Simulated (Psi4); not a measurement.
**Field calculation, with input and output: NF3**

System: NF3.
Method: SCS-OMP2/cc-pVDZ, RHF, in an applied electric field (Psi4 1.11).

The geometry comes from this level: GFN2-xTB.

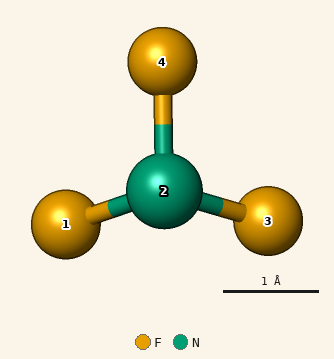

Fig. 1: The input geometry (ball-and-stick view, seen at a tilt; atoms are numbered from 1 in the order of the input).

## Input file (f3n.inp)
```
memory 1600 MB

molecule {
  0 1
  F      0.623050    -0.000560     1.070480
  N      0.341300    -0.071640    -0.257040
  F     -0.635810    -1.014280    -0.318110
  F     -0.328540     1.086490    -0.495330
  symmetry c1
  no_reorient
  no_com
}

set reference rhf
set scf_type disk_df
set mp2_type conv
set perturb_h true
set perturb_with dipole
set perturb_dipole [0.0, -0.005, 0.0]
set freeze_core true
set df_basis_scf def2-universal-jfit

e = energy('scs-omp2/cc-pVDZ')
```

Machine: 1 thread of Intel Xeon @ 2.50GHz (Skylake/Cascade Lake), 96 GiB of memory available, shared host.

Run as:
```bash
psi4 -i f3n.inp -o f3n.out -n 1
```

## Output
```
Psi4 1.11 release

   => Loading Basis Set <=

    Name: CC-PVDZ
    Role: ORBITAL
    Keyword: BASIS

         ---------------------------------------------------------
                                   SCF
                              RHF Reference
                        1 Threads,   1525 MiB Core
         ---------------------------------------------------------

  ==> Geometry <==

    Molecular point group: c1
    Full point group: C1

    Geometry (in Angstrom), charge = 0, multiplicity = 1:

       Center              X                  Y                   Z               Mass
    ------------   -----------------  -----------------  -----------------  -----------------
         F            0.623050000000    -0.000560000000     1.070480000000    18.998403162730
         N            0.341300000000    -0.071640000000    -0.257040000000    14.003074004430
         F           -0.635810000000    -1.014280000000    -0.318110000000    18.998403162730
         F           -0.328540000000     1.086490000000    -0.495330000000    18.998403162730

  Running in c1 symmetry.

  Rotational constants: A =      0.35922  B =      0.35907  C =      0.19547 [cm^-1]
  Rotational constants: A =  10769.03445  B =  10764.58416  C =   5859.90055 [MHz]
  Nuclear repulsion =  133.947138641912744

  Charge       = 0
  Multiplicity = 1
  Electrons    = 34
  Nalpha       = 17
  Nbeta        = 17

  ==> Algorithm <==

  SCF Algorithm Type is DISK_DF.
  DIIS enabled.
  MOM disabled.
  Fractional occupation disabled.
  Guess Type is SAD.
  Energy threshold   = 1.00e-08
  Density threshold  = 1.00e-08
  Integral threshold = 1.00e-12

  ==> Primary Basis <==

  Basis Set: CC-PVDZ
    Blend: CC-PVDZ
    Number of shells: 24
    Number of basis functions: 56
    Number of Cartesian functions: 60
    Spherical Harmonics?: true
    Max angular momentum: 2

   => Loading Basis Set <=

    Name: DEF2-UNIVERSAL-JFIT
    Role: JKFIT
    Keyword: DF_BASIS_SCF

  ==> Integral Setup <==

  ==> DiskDFJK: Density-Fitted J/K Matrices <==

    J tasked:                  Yes
    K tasked:                  Yes
    wK tasked:                  No
    Integrals threads:           1
    Memory [MiB]:             1144
    Algorithm:                Core
    Integral Cache:           NONE
    Schwarz Cutoff:          1E-12
    Fitting Condition:       1E-10

   => Auxiliary Basis Set <=

  Basis Set: DEF2-UNIVERSAL-JFIT
    Blend: DEF2-UNIVERSAL-JFIT
    Number of shells: 60
    Number of basis functions: 196
    Number of Cartesian functions: 244
    Spherical Harmonics?: true
    Max angular momentum: 4

  Perturbing V by -0.005000 mu(y).
  Minimum eigenvalue in the overlap matrix is 1.2007022666E-02.
  Reciprocal condition number of the overlap matrix is 3.7136234544E-03.
    Using symmetric orthogonalization.

  ==> Pre-Iterations <==

  SCF Guess: Superposition of Atomic Densities via on-the-fly atomic UHF (no occupation information).

   -------------------------
    Irrep   Nso     Nmo
   -------------------------
     A         56      56
   -------------------------
    Total      56      56
   -------------------------

  ==> Iterations <==

                           Total Energy        Delta E     RMS |[F,P]|

   @DF-RHF iter SAD:  -351.83293719539728   -3.51833e+02   0.00000e+00
   @DF-RHF iter   1:  -352.38728263755371   -5.54345e-01   1.10322e-02 DIIS/ADIIS
   @DF-RHF iter   2:  -352.47553512232207   -8.82525e-02   7.82248e-03 DIIS/ADIIS
   @DF-RHF iter   3:  -352.53731409841458   -6.17790e-02   9.57049e-04 DIIS/ADIIS
   @DF-RHF iter   4:  -352.53903899636157   -1.72490e-03   3.15804e-04 DIIS/ADIIS
   @DF-RHF iter   5:  -352.53934598509244   -3.06989e-04   8.37404e-05 DIIS
   @DF-RHF iter   6:  -352.53937272767598   -2.67426e-05   1.89554e-05 DIIS
   @DF-RHF iter   7:  -352.53937426567956   -1.53800e-06   6.30914e-06 DIIS
   @DF-RHF iter   8:  -352.53937437175551   -1.06076e-07   2.54227e-06 DIIS
   @DF-RHF iter   9:  -352.53937439556637   -2.38109e-08   6.59633e-07 DIIS
   @DF-RHF iter  10:  -352.53937439779975   -2.23338e-09   1.44071e-07 DIIS
   @DF-RHF iter  11:  -352.53937439790502   -1.05274e-10   3.01945e-08 DIIS
   @DF-RHF iter  12:  -352.53937439790877   -3.75167e-12   8.90530e-09 DIIS
  Energy and wave function converged.

  ==> Post-Iterations <==

    Orbital Energies [Eh]
    ---------------------

    Doubly Occupied:

       1A    -26.394716     2A    -26.391683     3A    -26.388415
       4A    -15.895465     5A     -1.805701     6A     -1.667796
       7A     -1.663049     8A     -1.118763     9A     -0.856878
      10A     -0.854901    11A     -0.847670    12A     -0.741076
      13A     -0.739584    14A     -0.683796    15A     -0.681587
      16A     -0.678774    17A     -0.547975

    Virtual:

      18A      0.258507    19A      0.259358    20A      0.269380
      21A      0.871723    22A      0.873286    23A      0.886175
      24A      1.090620    25A      1.308780    26A      1.310904
      27A      1.340625    28A      1.429461    29A      1.438433
      30A      1.569132    31A      1.610024    32A      1.613037
      33A      1.615574    34A      1.922951    35A      1.923380
      36A      1.974130    37A      2.358141    38A      2.361717
      39A      2.483376    40A      2.485592    41A      2.990048
      42A      3.889924    43A      3.917864    44A      3.922278
      45A      3.926941    46A      3.928869    47A      3.935939
      48A      3.940165    49A      3.984900    50A      3.987284
      51A      4.276816    52A      4.279688    53A      4.283131
      54A      4.456589    55A      4.640556    56A      4.645065

    Final Occupation by Irrep:
              A
    DOCC [    17 ]
    NA   [    17 ]
    NB   [    17 ]

  @DF-RHF Final Energy:  -352.53937439790877

   => Energetics <=

    Nuclear Repulsion Energy =            133.9471386419127441
    One-Electron Energy =                -757.0573659549022523
    Two-Electron Energy =                 270.5708529150807635
    Total Energy =                       -352.5393743979087731

Computation Completed

Properties will be evaluated at   0.000000,   0.000000,   0.000000 [a0]

Properties computed using the SCF density matrix

 Multipole Moments:

 ------------------------------------------------------------------------------------
     Multipole            Electronic (a.u.)      Nuclear  (a.u.)        Total (a.u.)
 ------------------------------------------------------------------------------------

 L = 1.  Multiply by 2.5417464519 to convert [e a0] to [Debye]
 Dipole X            :          1.4009611           -1.2899271            0.1110341
 Dipole Y            :         -0.2249691            0.2709300            0.0459609
 Dipole Z            :         -1.0549464            0.9714704           -0.0834760
 Magnitude           :                                                    0.1463189

 ------------------------------------------------------------------------------------

	total time  =          1 seconds =       0.02 minutes
 MINTS: Wrapper to libmints.

   Calculation information:
      Number of threads:                 1
      Number of atoms:                   4
      Number of AO shells:              24
      Number of SO shells:              24
      Number of primitives:             88
      Number of atomic orbitals:        60
      Number of basis functions:        56

      Number of irreps:                  1
      Integral cutoff                 1.00e-12
      Number of functions per irrep: [  56 ]

 OEINTS: Overlap, kinetic, potential, dipole, and quadrupole integrals
         stored in file 35.

      Computing two-electron integrals...done
      Computed 1250957 non-zero two-electron integrals.
        Stored in file 33.

  Module OCC Options:
  ----------------------------------------------------------------------------
  ACTIVE                        => (empty)
  BASIS_RELATIVISTIC            => (empty)
  BENCH                         => (empty)
  CACHELEVEL                    => (empty)
  CCL_ENERGY                    => (empty)
  CC_MAXITER                    => (empty)
  CC_TYPE                       => (empty)
  CEPA_OS_SCALE                 => (empty)
  CEPA_SOS_SCALE                => (empty)
  CEPA_SS_SCALE                 => (empty)
  CEPA_TYPE                     => (empty)
  CI_TYPE                       => (empty)
  CUBEPROP_BASIS_FUNCTIONS      => (empty)
  CUBEPROP_FILEPATH             => (empty)
  CUBEPROP_ISOCONTOUR_THRESHOLD => (empty)
  CUBEPROP_ORBITALS             => (empty)
  CUBEPROP_TASKS                => (empty)
  CUBIC_BASIS_TOLERANCE         => (empty)
  CUBIC_BLOCK_MAX_POINTS        => (empty)
  CUBIC_GRID_OVERAGE            => (empty)
  CUBIC_GRID_SPACING            => (empty)
  CUTOFF                        => (empty)
  DDX                           => (empty)
  DEBUG                         => (empty)
  DERTYPE                       => (empty)
  DF_BASIS_CC                   => (empty)
  DIE_IF_NOT_CONVERGED          => (empty)
  DIIS_MAX_VECS                 => (empty)
  DIIS_MIN_VECS                 => (empty)
  DKH_ORDER                     => (empty)
  DOCC                          => (empty)
  DO_DIIS                       => (empty)
  DO_LEVEL_SHIFT                => (empty)
  DO_SCS                        => (empty)
  DO_SOS                        => (empty)
  E3_SCALE                      => (empty)
  EA_POLES                      => (empty)
  EKT_EA                        => (empty)
  EKT_IP                        => (empty)
  EP_EA_POLES                   => (empty)
  EP_IP_POLES                   => (empty)
  EP_MAXITER                    => (empty)
  EXTERNAL_POTENTIAL_SYMMETRY   => (empty)
  E_CONVERGENCE                 => 1e-06           !
  FREEZE_CORE                   => TRUE            !
  FREEZE_CORE_POLICY            => (empty)
  FROZEN_DOCC                   => (empty)
  FROZEN_UOCC                   => (empty)
  INTEGRAL_PACKAGE              => (empty)
  IP_POLES                      => (empty)
  LEVEL_SHIFT                   => (empty)
  LITERAL_CFOUR                 => (empty)
  LS_THC_BASIS_TOLERANCE        => (empty)
  LS_THC_DF                     => (empty)
  LS_THC_PRUNING_SCHEME         => (empty)
  LS_THC_RADIAL_POINTS          => (empty)
  LS_THC_SPHERICAL_POINTS       => (empty)
  LS_THC_S_EPSILON              => (empty)
  LS_THC_WEIGHTS_TOLERANCE      => (empty)
  MAT_NUM_COLUMN_PRINT          => (empty)
  MAX_MOGRAD_CONVERGENCE        => (empty)
  MAX_RADIAL_MOMENT             => (empty)
  MBIS_D_CONVERGENCE            => (empty)
  MBIS_MAXITER                  => (empty)
  MBIS_PRUNING_SCHEME           => (empty)
  MBIS_RADIAL_POINTS            => (empty)
  MBIS_SPHERICAL_POINTS         => (empty)
  MOGRAD_DAMPING                => (empty)
  MOLDEN_WITH_VIRTUAL           => (empty)
  MO_MAXITER                    => (empty)
  MO_READ                       => (empty)
  MO_STEP_MAX                   => (empty)
  MO_WRITE                      => (empty)
  MP2_OS_SCALE                  => (empty)
  MP2_SOS_SCALE                 => (empty)
  MP2_SOS_SCALE2                => (empty)
  MP2_SS_SCALE                  => (empty)
  MP2_TYPE                      => CONV            !
  MP_TYPE                       => (empty)
  NAT_ORBS                      => (empty)
  NUM_FROZEN_DOCC               => (empty)
  NUM_FROZEN_UOCC               => (empty)
  NUM_GPUS                      => (empty)
  OCC_ORBS_PRINT                => (empty)
  OEPROP                        => (empty)
  OPT_METHOD                    => (empty)
  ORBITAL_OPTIMIZER_PACKAGE     => (empty)
  ORB_OPT                       => TRUE            !
  ORB_RESP_SOLVER               => (empty)
  ORTH_TYPE                     => (empty)
  OS_SCALE                      => (empty)
  PARENT_SYMMETRY               => (empty)
  PCG_BETA_TYPE                 => (empty)
  PCG_CONVERGENCE               => (empty)
  PCG_MAXITER                   => (empty)
  PCM                           => (empty)
  PE                            => (empty)
  PRINT                         => (empty)
  PRINT_NOONS                   => (empty)
  PROPERTIES                    => (empty)
  PROPERTIES_ORIGIN             => (empty)
  PUREAM                        => (empty)
  QC_MODULE                     => (empty)
  RAS1                          => (empty)
  RAS2                          => (empty)
  RAS3                          => (empty)
  RAS4                          => (empty)
  RELATIVISTIC                  => (empty)
  RELAXED                       => (empty)
  REMP_A                        => (empty)
  RESTRICTED_DOCC               => (empty)
  RESTRICTED_UOCC               => (empty)
  RMS_MOGRAD_CONVERGENCE        => (empty)
  R_CONVERGENCE                 => (empty)
  SCF_TYPE                      => DISK_DF         !
  SCREENING                     => (empty)
  SCS_TYPE                      => (empty)
  SOCC                          => (empty)
  SOS_TYPE                      => (empty)
  SPIN_SCALE_TYPE               => SCS             !
  SS_SCALE                      => (empty)
  SYMMETRIZE                    => (empty)
  TPDM_ABCD_TYPE                => (empty)
  WFN                           => (empty)
  WFN_TYPE                      => OMP2            !
  WRITER_FILE_LABEL             => (empty)
  ZORA_BASIS_TOLERANCE          => (empty)
  ZORA_NR_DEBUG                 => (empty)
  ZORA_PRUNING_SCHEME           => (empty)
  ZORA_RADIAL_POINTS            => (empty)
  ZORA_SPHERICAL_POINTS         => (empty)

 ==============================================================================
 ==============================================================================
 ==============================================================================

                             OMP2 (OO-MP2)

 ==============================================================================
 ==============================================================================
 ==============================================================================

	For this energy convergence, default RMS orbital gradient is:     3.16e-07
	For this energy convergence, default MAX orbital gradient is:     2.00e-06
	MO spaces per irreps...

	IRREP   FC    OCC   VIR  FV
	==============================
	   A     4    13    39    0
	==============================

	Memory is   1600 MB
	Cost of iabc is      0 MB
	Cost of abcd is     16 MB
	Switching to the incore algorithm for iabc..
	Switching to the incore algorithm for abcd..

RuntimeError: Frozen core/virtual not implemented in Orbital-optimized methods

Printing out the relevant lines from the Psithon --> Python processed input file:
    core.set_global_option("PERTURB_H", "true")
    core.set_global_option("PERTURB_WITH", "dipole")
    core.set_global_option("PERTURB_DIPOLE", [0.0, -0.005, 0.0])
    core.set_global_option("FREEZE_CORE", "true")
    core.set_global_option("DF_BASIS_SCF", "def2-universal-jfit")
--> e = energy('scs-omp2/cc-pVDZ')

!-------------------------------------------------------------------!
!                                                                   !
!  Frozen core/virtual not implemented in Orbital-optimized methods !
!                                                                   !
!-------------------------------------------------------------------!

    Psi4 run time: 0:00:01.70
```

## Outcome

| quantity | value |
| --- | --- |
| outcome | refused by the program |

Settings chosen away from the usual ones: freeze_core set to true; df_basis_scf set to def2-universal-jfit. The program refused the input: “Frozen core/virtual not implemented in Orbital-optimized methods”

Run time: the Psi4 run behind this (4 atoms in its input) lasted 3.3 s of wall time on one thread of Intel Xeon Platinum 8259CL (Skylake/Cascade Lake). The machine was shared with other jobs.
